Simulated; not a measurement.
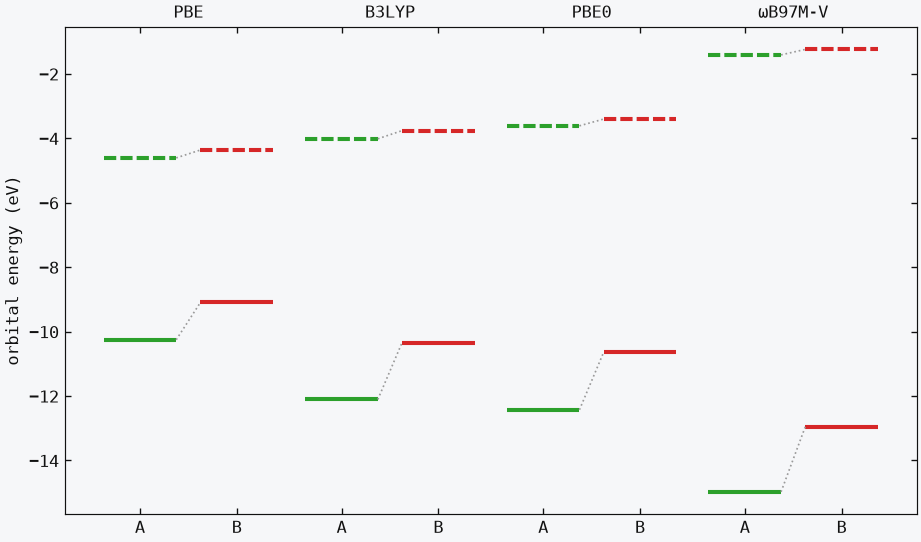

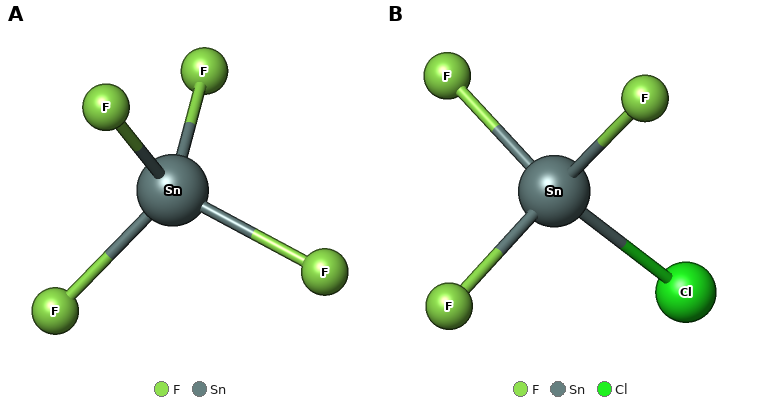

One change: A, SnF₄ (SMILES [F][Sn]([F])([F])[F]), becomes B, SnClF₃ (SMILES [F][Sn]([F])([F])[Cl]). F on Sn is replaced by Cl. HOMO (solid) and LUMO (dashed) computed in def2-TZVPP at PBE0-D4/def2-TZVP geometries, both minima by their frequencies, gas phase.

### What does the change do to HOMO and LUMO?

PBE: the HOMO rises by 1.16 eV, the LUMO rises by 0.25 eV, and the separation goes from 5.65 to 4.73 eV. B3LYP: the HOMO rises by 1.76 eV, the LUMO rises by 0.25 eV, and the separation goes from 8.09 to 6.58 eV. PBE0: the HOMO rises by 1.79 eV, the LUMO rises by 0.21 eV, and the separation goes from 8.82 to 7.24 eV. ωB97M-V: the HOMO rises by 2.02 eV, the LUMO rises by 0.17 eV, and the separation goes from 13.56 to 11.72 eV.

### Do the functionals agree on the effect?

They agree on the direction for both levels; the HOMO shift lies between 1.16 and 2.02 eV and the LUMO shift between 0.17 and 0.25 eV, while the separations themselves differ by up to 7.9 eV between functionals.

Caveats: core potentials past krypton; spin-orbit coupling is left out, and with Sn it can shift these values.
